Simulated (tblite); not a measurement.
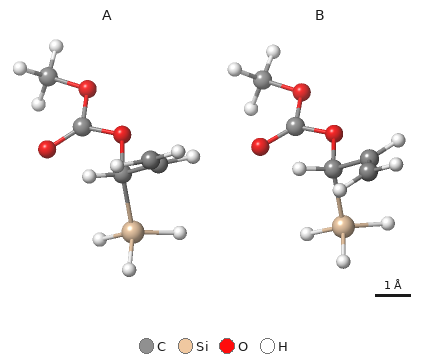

Two geometries of C5H10O3Si, drawn at one scale. One is the start of a relaxation, the other its converged end. Style: ball-and-stick. Shown from a free direction.

Theory: tblite, GFN2-xTB geometry optimisation, gas phase. 

Which of the two is the end point?

Structure B is the relaxed one. The energy falls by 0.240 eV in 114 geometry steps. The atom that moves furthest after the best rigid fit is an H atom (0.77 Å). By element the largest moves are H 0.77 Å, C 0.37 Å, Si 0.19 Å, O 0.15 Å. Among the contacts that change: C–O 1.355 → 1.320 Å, H–Si 1.494 → 1.462 Å, C–C 1.516 → 1.486 Å, C–O 1.363 → 1.337 Å. Bond angles that change, for instance: Si–C–O 116.0° → 107.4°, C–Si–H 110.6° → 106.5°, C–C–H 107.6° → 111.1°. Groups turn about C–C by about 30°. Cost: 3.2 s on 1 thread of AMD EPYC, on a shared host.
